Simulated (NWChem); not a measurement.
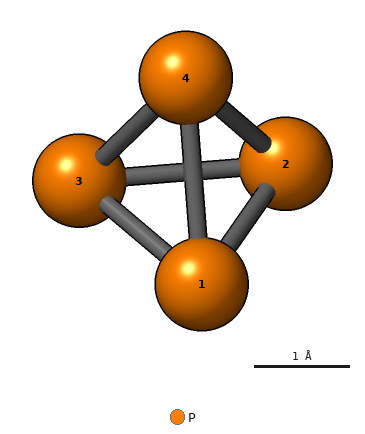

**Figure 1.** The structure as given in the input (ball-and-stick view, seen at a tilt; atoms are numbered from 1 in the order of the input). Bond lengths as drawn: P–P 2.18 Å.

# Run report: P₄ (charge +1), single-point calculation

System: P₄, charge +1, multiplicity 2.
Method: HF/def2-SVPD, UHF (NWChem 7.3.0).

The run did not end well. The geometry is that of the parent species in another charge or spin state. The geometry comes from this level: PBE0-D4/def2-TZVP.

## Input
```python
from ase.io import read
from ase.calculators.nwchem import NWChem

system = read('job.xyz')

calc = NWChem(
    label='job',
    theory='scf',
    memory='2200 mb',
    basis='def2-SVPD',
    basispar='spherical bse',
    charge=1,
    scf={'nopen': '1', 'uhf': None, 'thresh': '1e-08', 'maxiter': '80'},
    task='energy',
)
system.calc = calc

e = system.get_potential_energy()
print(f"E = {e:.6f} eV")
```

## File job.xyz
```
4

P     -0.724800    -0.100000     1.119400
P      1.294900     0.109800     0.315700
P     -0.185000    -1.091700    -0.749800
P     -0.385100     1.081900    -0.685200
```

## File job.nwi
```
title "job"

permanent_dir job

scratch_dir job

start job

geometry units angstrom nocenter noautosym noautoz
  P  -7.2480000000000000e-01 -1.0000000000000001e-01 1.1194000000000000e+00
  P  1.2948999999999999e+00 1.0979999999999999e-01 3.1569999999999998e-01
  P  -1.8500000000000000e-01 -1.0916999999999999e+00 -7.4980000000000002e-01
  P  -3.8510000000000000e-01 1.0819000000000001e+00 -6.8520000000000003e-01
end

charge 1

memory 2200 mb

basis spherical bse noprint
   * library def2-SVPD
end

scf
  nopen 1
  uhf
  thresh 1e-08
  maxiter 80
end

task scf energy
```

Run on 1 thread of Intel Xeon @ 2.50GHz (Skylake/Cascade Lake), 192 GiB of memory available, shared host.

Launched with:
```bash
export ASE_NWCHEM_COMMAND="nwchem PREFIX.nwi > PREFIX.nwo"
python run.py
```

## Outcome

```tsv
quantity	value
outcome	stopped at the time limit
basis functions	96
wall time	2 min
peak memory	0.078 GiB
```

## Diagnosis

The run was cut off by its time limit, so the output is incomplete.
